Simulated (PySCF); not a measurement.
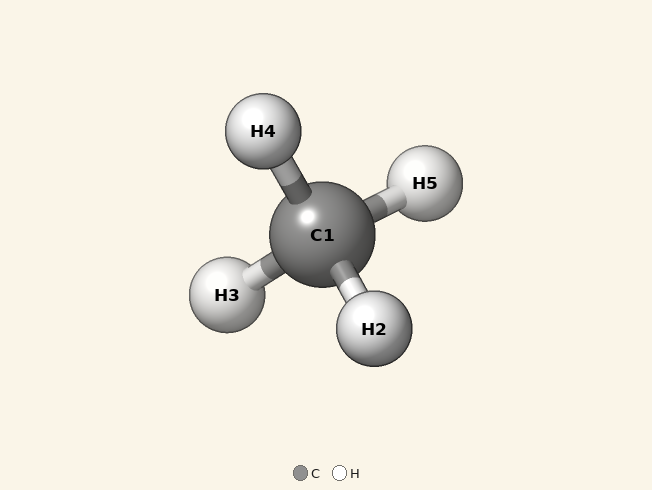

The atoms are numbered. The geometry was computed by an optimisation with PBE0-D4/def2-TZVP. No frequency run is at hand to confirm it as a minimum.

Give the bond lengths.

```csv
bond,length (Å)
C1–H2,1.090
C1–H3,1.090
C1–H4,1.090
C1–H5,1.090
```

Cost: the PBE0-D4/def2-TZVP relaxation behind this (5 atoms in its input) took 2.4 s of wall time on 4 threads of Arm Neoverse V1. The host was shared, so the time is rough.
